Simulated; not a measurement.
# Zr/AlN/TaC: current against voltage, part 4 of 4

Wanted: I(V) for Zr/AlN/TaC. The lower electrode is Zr hcp(0001), the upper one TaC rock salt(111); the barrier is AlN zinc blende(111) (whole bilayers). In the first transport cell, after relaxation, the nearest pair of electrode and barrier is Zr–N at 2.12 Å, along the normal, at the lower face and Ta–Al at 3.20 Å, at a slant, at the upper one. All share a net of side 3.111 Å, which strains the lower electrode by -3.7 %, the upper one by -1.8 % and the barrier by +0.0 %, against typed lattice constants near PBE's. The first steps treat the bulk electrodes alone.

PBE DFT, plane waves, PAW files (the session's first sound run).

So far. Step 4 (Relaxation): The largest force component on a free atom ends at 0.030 eV/Å. At one or more of this run's solves the program warned of density in the dipole ramp over its bound, where dipole, forces and levels can be off. Step 5 (The voltage sweep): All 5 points reached self-consistency. On every other mesh point the currents change by up to 34 %. The leads' potential repeats within 73 meV, on the large side, so longer leads could move the currents.

**6. T(E) of the junction**

This step: PBE DFT, plane waves, PAW files; ballistic transmission by layer matching between semi-infinite leads.

System of this step: Zr/AlN/TaC. The cell holds 30 atoms: 11 Zr, 2 N, 2 Al, 8 Ta and 7 C. Its edges and angles: a = 3.111 Å, b = 3.111 Å, c = 67.141 Å, α = 90.0°, β = 90.0°, γ = 120.0°. Regions: left electrode, 11 atoms (11 Zr); barrier, 4 atoms (2 N and 2 Al); right electrode, 15 atoms (8 Ta and 7 C). Vacuum lies along c.

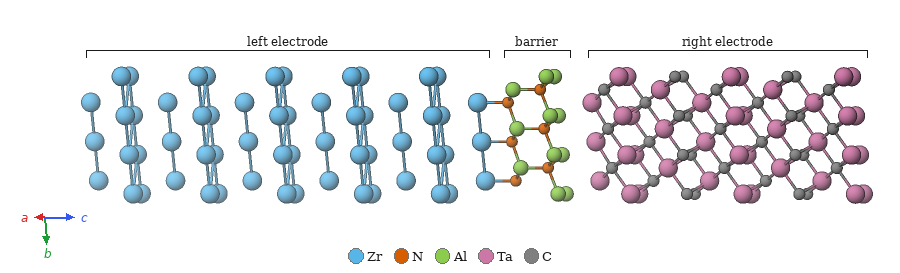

The cell of this step (zirconium blue, nitrogen orange, aluminium green, tantalum pink, carbon grey). Bonds to atoms that aren't drawn are left out. 1×3×1 cells are drawn. Some periodic images of atoms are drawn too.

The relaxed core is set between ideal electrode layers (this cell holds 4 atomic planes between the electrodes; where that differs from the relaxed slab, whole periods were copied in or cut out without a new relaxation), which the solver continues as semi-infinite leads. A wide energy window on a coarse mesh (12×12) shows where the Fermi level lies against the barrier's bands; the projected density of states shows how far the metals' states reach in.

Input file input.yaml:

```yaml
crystal:
  lattice:
    - [3.111, 0.0, 0.0]
    - [-1.5555, 2.6942050312, 0.0]
    - [0.0, 0.0, 67.1413616794]
  atoms:
    - { symbol: Zr, position: [0.33333333, 0.66666667, 0.1042576413] }
    - { symbol: Zr, position: [0.0, 0.0, 0.1442329276] }
    - { symbol: Zr, position: [0.33333333, 0.66666667, 0.184208214] }
    - { symbol: Zr, position: [0.0, 0.0, 0.2241835003] }
    - { symbol: Zr, position: [0.33333333, 0.66666667, 0.2641587866] }
    - { symbol: Zr, position: [0.0, 0.0, 0.304134073] }
    - { symbol: Zr, position: [0.33333333, 0.66666667, 0.3441093593] }
    - { symbol: Zr, position: [0.0, 0.0, 0.3840846457] }
    - { symbol: Zr, position: [0.33333333, 0.66666667, 0.424059932] }
    - { symbol: Zr, position: [0.0, 0.0, 0.4640352184] }
    - { symbol: Zr, position: [0.33333333, 0.66666667, 0.5067582126] }
    - { symbol: "N", position: [0.33333333, 0.66666667, 0.5383019936] }
    - { symbol: Al, position: [0.66666667, 0.33333333, 0.5476540489] }
    - { symbol: "N", position: [0.66666667, 0.33333333, 0.5759206698] }
    - { symbol: Al, position: [0.0, 0.0, 0.586406588] }
    - { symbol: Ta, position: [0.33333333, 0.66666667, 0.6257744385] }
    - { symbol: C, position: [0.66666667, 0.33333333, 0.6424784431] }
    - { symbol: Ta, position: [0.0, 0.0, 0.6619602828] }
    - { symbol: C, position: [0.33333333, 0.66666667, 0.6814421224] }
    - { symbol: Ta, position: [0.66666667, 0.33333333, 0.7009239621] }
    - { symbol: C, position: [0.0, 0.0, 0.7204058018] }
    - { symbol: Ta, position: [0.33333333, 0.66666667, 0.7398876414] }
    - { symbol: C, position: [0.66666667, 0.33333333, 0.7593694811] }
    - { symbol: Ta, position: [0.0, 0.0, 0.7788513208] }
    - { symbol: C, position: [0.33333333, 0.66666667, 0.7983331604] }
    - { symbol: Ta, position: [0.66666667, 0.33333333, 0.8178150001] }
    - { symbol: C, position: [0.0, 0.0, 0.8372968397] }
    - { symbol: Ta, position: [0.33333333, 0.66666667, 0.8567786794] }
    - { symbol: C, position: [0.66666667, 0.33333333, 0.8762605191] }
    - { symbol: Ta, position: [0.0, 0.0, 0.8957423587] }
kpoints:
  mp_grid: { grid: [12, 12, 1] }
scf:
  occupations: { method: fermi_dirac, width: 0.1 }
  max_iter: 150
hamiltonian:
  xc: pbe
output:
  transmission:
    kmesh: [12, 12]
    e_range: [-2, 3]
    de: 0.1
    leads: [[4, 6], [22, 24]]
  dos: { projected: true, e_range: [-6, 5], de: 0.05 }
  write_potential: true
  write_density: true
  volumetric_format: npy
```

On the command line:

```
$ dft run input.yaml --threads 4 --pin off --max-ram 16384MiB --backend cpu --events-out ev --progress --plain --runs-dir out
```

Numbers of over 12 decimals in the logs are rounded to 6 here.

The log of the run:

```text
[...]
Crystal: 30 atoms, lattice volume = 562.757 Å³
Basis set: ecut = 420 eV, 10941 PW (Γ)
Bands: 170, of which v1, the nominal top of the filled ones, is band 140 counted from 1 (139 counted from 0)
Symmetry: 6 space group operations
[...]
k-points: 19 of 144 (time reversal used)
[...]
SCF iter   1: F=—  HF=-129090.779626 eV  |F-HF|=—  |Δ(HF+E_count)|=         —  Δρ=1.13e-2  dr2=1.64e2  ethr=1.77e-3  ⟨swp⟩=8.0  Hψ=14825  notcnv=0
[...]
SCF iter   9: F=-129090.268297 eV  HF=-129090.268297 eV  |F-HF|=9.37e-9  |Δ(HF+E_count)|=   1.16e-8  Δρ=8.96e-7  dr2=1.91e-8  ethr=3.57e-11  ⟨swp⟩=10.5  Hψ=9843  notcnv=0
SCF 1 converged in 9 iterations: F = -129090.268297 eV  dr2 = 1.91e-8
[...]
transmission: 126 of 1254 steps passed
transmission: 251 of 1254 steps passed
[...]
transmission: 1254 of 1254 steps passed
[...]
SCF converged after 9 iterations
Free energy (F): -129090.268297 eV
[...]
Internal energy: -129089.588287 eV  (E = F + TS)
E sigma→0 (E₀):  -129089.928292 eV
Entropy (-TS):   -0.680010 eV (-22.667 meV/atom)
Fermi energy:    12.402174 eV
[...]
--- Band table (eV; the first three rows and the last of 19) ---
  k-point 0: bands = [... 136 lower, 12.3064, 12.3748, 12.5047, 12.6296, 12.6721, 12.7729, 12.8585, 12.8585, ... 26 higher]
  k-point 1: bands = [... 136 lower, 12.3988, 12.4259, 12.5269, 12.5457, 12.6357, 12.6769, 12.7193, 12.8012, ... 26 higher]
  k-point 2: bands = [... 136 lower, 12.2545, 12.2931, 12.3612, 12.4059, 12.4076, 12.4463, 12.5012, 12.6748, ... 26 higher]
  k-point 18: bands = [... 136 lower, 12.2374, 12.4538, 12.4958, 12.5036, 12.5098, 12.5259, 12.5378, 12.5556, ... 26 higher]
--- Transmission ---
  basis      : 73 plane waves across, 66 finite elements along
  points     : 19, standing for a mesh of 12 x 12
  energies   : 51 from -2.000000 to 3.000000 eV about the Fermi level, 0.100000 eV apart; the leads are filled to 0.000000 eV, and channels, transmission and decay are at 0.000000 eV
  crystal 0  : Zr2, at the sites [4, 6], period 5.3680 Å, over 26.84 Å; its Hamiltonian steps by up to 59.6 meV: too much for a lead, lay more layers or, if its atoms are ordered, name the step of that order
    offset         : up to 0.0000 Å between an atom of the period and one for which it stands
    channels       : 7.430556e-1 a spin
    conductance    : none, the energies end too early or step too widely for 300 K: set another output.transmission.e_range or a lower de, or, where they end at an eighth of basis.ecutwfc, a higher one
    slowest decay  : 0.0194 /Å at (0.4167, 0.0000)
  crystal 1  : Ta1C1, at the sites [22, 24], period 2.6161 Å, over 18.31 Å; its Hamiltonian steps by up to 43.3 meV: too much for a lead, lay more layers or, if its atoms are ordered, name the step of that order
[...]
channels       : 1.250000e0 a spin
[...]
slowest decay  : 0.3021 /Å at (0.3333, 0.3333)
  junction   : crystal 0 to crystal 1, 19.78 to 49.55 Å
    transmission   : 1.408050e-2 a spin
[...]
```

Run time: 3 min. Hardware: 4 threads of Arm Neoverse V1, shared host; peak memory 3.4 GiB; 11 min of CPU time.

Numbers from this step:

| Quantity | Value |
| --- | --- |
| free energy | -129090.2683 eV |
| Fermi energy | 12.40 eV |
| level to which the leads are filled | 0 eV from the Fermi level |
| transmission at the Fermi level (a spin, zone mean) | 0.01408 |
| channels of the lower lead | 0.7431 |
| channels of the upper lead | 1.25 |
| potential step in the lower lead | 59.6 meV |
| potential step in the upper lead | 43.3 meV |

One spin. Table of transmission, zone mean by energy, zero at the Fermi level:

```
energy (eV)  transmission, zone mean
      -2.00                   2.7e-4
      -1.70                  0.00931
      -1.60                   0.0483
      -1.40                   0.0275
      -1.10                   0.0183
      -0.80                   0.0233
      -0.70                   0.0500
      -0.50                   0.0512
      -0.20                   0.0146
       0.00                   0.0141
       0.10                   0.0319
       0.20                    0.100
       0.40                   0.0618
       0.50                    0.125
       0.60                    0.123
       0.90                   0.0275
       1.20                  0.00969
       1.50                  0.00594
       1.80                   0.0126
       2.10                  0.00704
       2.40                   0.0109
       2.70                   0.0113
       3.00                  0.00692
```

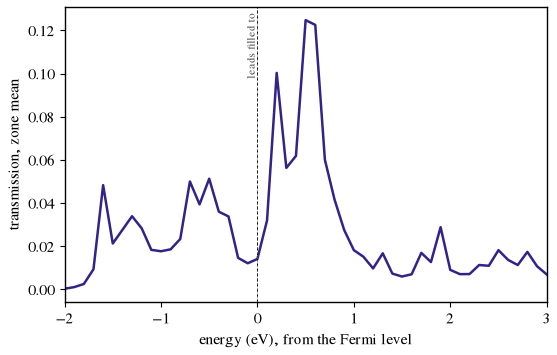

Transmission, zone mean against energy.

One spin. The open channels, zone mean by energy, zero at the Fermi level:

```
energy (eV)  lower lead  upper lead
    -2.0000       0.854       0.333
    -1.8000       0.660       0.438
    -1.5000       0.535       0.576
    -1.3000       0.979       0.618
    -1.0000        1.03       0.896
    -0.8000        1.27       0.938
    -0.5000       0.854        1.06
    -0.3000       0.771        1.12
     0.0000       0.743        1.25
     0.2000        1.24        1.38
     0.5000        1.03        1.29
     0.7000        1.15        1.43
     1.0000       0.924        1.72
     1.2000       0.764        1.93
     1.5000       0.951        1.47
     1.7000        1.33        1.76
     2.0000        1.12        2.06
     2.2000        1.16        2.26
     2.5000        1.08        2.37
     2.7000        1.28        2.08
     3.0000       0.924        1.83
```

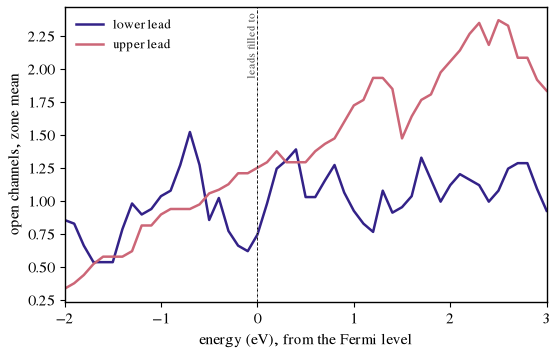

Open channels, zone mean against energy.

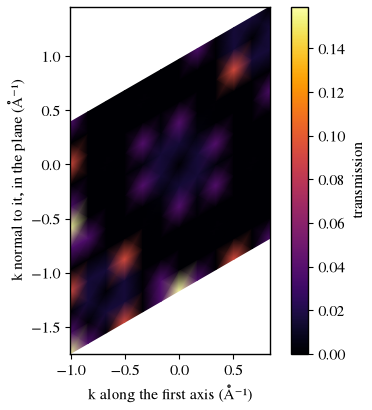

Transmission over k1 and k2. At 0.0000 eV from the Fermi level.

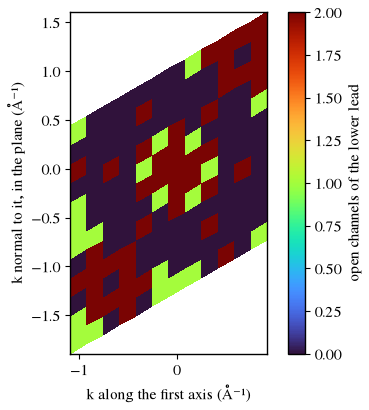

Open channels of the lower lead over k1 and k2. At 0.0000 eV from the Fermi level.

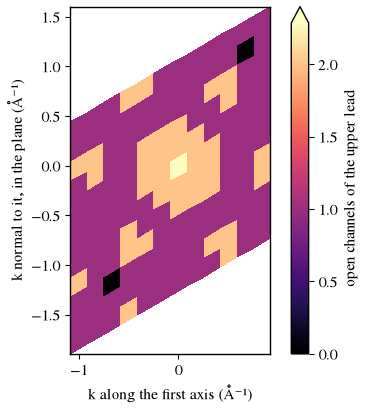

Open channels of the upper lead over k1 and k2. At 0.0000 eV from the Fermi level.

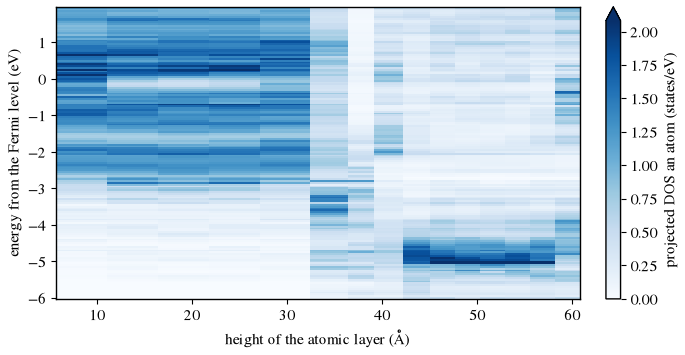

Projected DOS an atom over height of the atomic layer and energy from the Fermi level. Layers: Zr Zr Zr Zr Zr Zr Zr Zr Zr Zr Zr N Al N Al Ta C Ta C Ta C Ta C Ta C Ta C Ta C Ta; projections on atoms miss part of the total, and the computed bands can run out at the top of the range; a column is the mean of 2 neighbouring layers, the last of those left over.

At the Fermi level the transmission is 0.014, as a zone mean for one spin on this coarse mesh. At the Fermi level the layers of this cell's barrier hold from 0.065 to 0.21 states an eV and atom: none is empty there, through tails of the electrodes' states or through bands of its own. In the worse lead the potential repeats within 60 meV, which the program flags as too much for a lead, so G carries that doubt.

**7. A check of the settings**

This step: PBE DFT, plane waves, PAW files; current against voltage, self-consistent between two reservoirs; changed: basis.ecutrho_ratio = 1.

System of this step: Zr/AlN/TaC. The cell holds 31 atoms: 11 Zr, 2 N, 2 Al, 8 Ta and 8 C. Cell: a = 3.111 Å, b = 3.111 Å, c = 68.449 Å, α = 90.0°, β = 90.0°, γ = 120.0°. Regions: left electrode, 11 atoms (11 Zr); barrier, 4 atoms (2 N and 2 Al); right electrode, 16 atoms (8 Ta and 8 C). Vacuum lies along c.

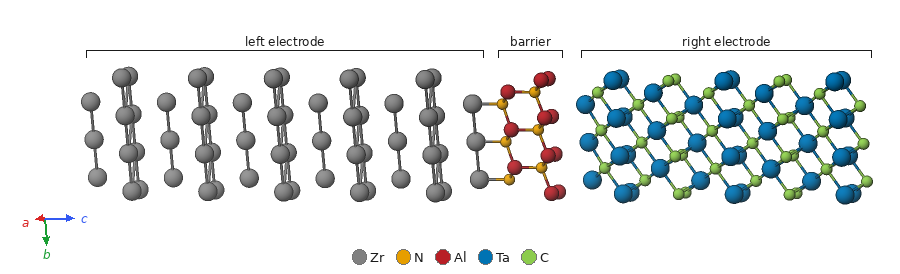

The cell of this step (zirconium grey, nitrogen orange, aluminium red, tantalum blue, carbon green). Bonds to atoms that aren't drawn are left out. 1×3×1 cells are drawn. Some periodic images of atoms are drawn too.

The setting was drawn as a possible misstep, on purpose. Where the input is shown as a difference, that is against the step before, not the twin.

Input file input.yaml:

```yaml
crystal:
  lattice:
    - [3.111, 0.0, 0.0]
    - [-1.5555, 2.6942050312, 0.0]
    - [0.0, 0.0, 68.4493989224]
  atoms:
    - { symbol: Zr, position: [0.33333333, 0.66666667, 0.1022653246] }
    - { symbol: Zr, position: [0.0, 0.0, 0.1414767012] }
    - { symbol: Zr, position: [0.33333333, 0.66666667, 0.1806880778] }
    - { symbol: Zr, position: [0.0, 0.0, 0.2198994544] }
    - { symbol: Zr, position: [0.33333333, 0.66666667, 0.259110831] }
    - { symbol: Zr, position: [0.0, 0.0, 0.2983222076] }
    - { symbol: Zr, position: [0.33333333, 0.66666667, 0.3375335842] }
    - { symbol: Zr, position: [0.0, 0.0, 0.3767449608] }
    - { symbol: Zr, position: [0.33333333, 0.66666667, 0.4159563373] }
    - { symbol: Zr, position: [0.0, 0.0, 0.4551677139] }
    - { symbol: Zr, position: [0.33333333, 0.66666667, 0.497074291] }
    - { symbol: "N", position: [0.33333333, 0.66666667, 0.5280152845] }
    - { symbol: Al, position: [0.66666667, 0.33333333, 0.5371886263] }
    - { symbol: "N", position: [0.66666667, 0.33333333, 0.5649150847] }
    - { symbol: Al, position: [0.0, 0.0, 0.5752006217] }
    - { symbol: Ta, position: [0.33333333, 0.66666667, 0.6138161703] }
    - { symbol: C, position: [0.66666667, 0.33333333, 0.6302009689] }
    - { symbol: Ta, position: [0.0, 0.0, 0.6493105193] }
    - { symbol: C, position: [0.33333333, 0.66666667, 0.6684200698] }
    - { symbol: Ta, position: [0.66666667, 0.33333333, 0.6875296203] }
    - { symbol: C, position: [0.0, 0.0, 0.7066391707] }
    - { symbol: Ta, position: [0.33333333, 0.66666667, 0.7257487212] }
    - { symbol: C, position: [0.66666667, 0.33333333, 0.7448582717] }
    - { symbol: Ta, position: [0.0, 0.0, 0.7639678221] }
    - { symbol: C, position: [0.33333333, 0.66666667, 0.7830773726] }
    - { symbol: Ta, position: [0.66666667, 0.33333333, 0.8021869231] }
    - { symbol: C, position: [0.0, 0.0, 0.8212964735] }
    - { symbol: Ta, position: [0.33333333, 0.66666667, 0.840406024] }
    - { symbol: C, position: [0.66666667, 0.33333333, 0.8595155745] }
    - { symbol: Ta, position: [0.0, 0.0, 0.8786251249] }
    - { symbol: C, position: [0.33333333, 0.66666667, 0.8977346754] }
kpoints:
  mp_grid: { grid: [12, 12, 1] }
scf:
  occupations: { method: fermi_dirac, width: 0.1 }
  max_iter: 150
hamiltonian:
  xc: pbe
output:
  current_voltage:
    bias: [0.3, 0.5, -0.3, -0.5]
    kmesh: [18, 18]
    leads: [[4, 6], [22, 24]]
    electrode_ends: [10, 15]
  write_potential: true
  write_density: true
  volumetric_format: npy
basis:
  ecutrho_ratio: 1
```

The log of the run:

```text
Error: output.current_voltage with basis.ecutrho_ratio < 4 — the transmission solver reads the potential up to twice the cutoff's wavenumber; raise basis.ecutrho_ratio to 4 or more, or drop output.current_voltage
```

It took 0.02 s on 4 threads; peak memory 0.031 GiB.

The program refused the input before any cycle.

The program's message: “Error: output.current_voltage with basis.ecutrho_ratio < 4 — the transmission solver reads the potential up to twice the cutoff's wavenumber; raise basis.ecutrho_ratio to 4 or more, or drop output.cur …”

The change that led to it: basis.ecutrho_ratio = 1.

**8. Results**

```
conductance at zero bias  : 1.6e13 S/m²
current density at -0.5 V : -3.1e13 A/m²
current density at -0.3 V : -1.1e13 A/m²
current density at +0.3 V : 1.1e13 A/m²
current density at +0.5 V : 3.5e13 A/m²
```

What this shows: At 0.5 V the junction carries 3.5e13 A/m². Against the linear law (zero-bias conductance times bias) the currents are 3.7 (-0.5 V), 2.2 (-0.3 V), 2.2 (+0.3 V) and 4.2 (+0.5 V) times as large. At the Fermi level the layers of the barrier in the wide-window run (4 planes) hold from 0.065 to 0.21 states an eV and atom: none is empty there, through tails of the electrodes' states or through bands of its own. The forward current is 1.0 times the reverse one at ±0.3 V and 1.1 times the reverse one at ±0.5 V. On every other mesh point the current differs by up to 34 %, and the leads' misfit reaches 73 meV; ratios near 1 within such errors aren't resolved. Between 90 and 95 % of the bias drops across the junction. No spin-orbit coupling, phonons, disorder or image charges enter; the interfaces are ordered, one cell wide and lattice-matched by strain. Semilocal gaps are too small, which can bring a band edge of the barrier nearer to the Fermi level than it is.

[Logs are printed without paths, hosts, clocks, repeated set-up lines and the standing remarks that a program may print on its own settings, such as how far it seeks lower states.]

[Hosts, paths, dates, database ids (printed as entryN), source tags and the programs' standing remarks are cut or masked in the printed files.]
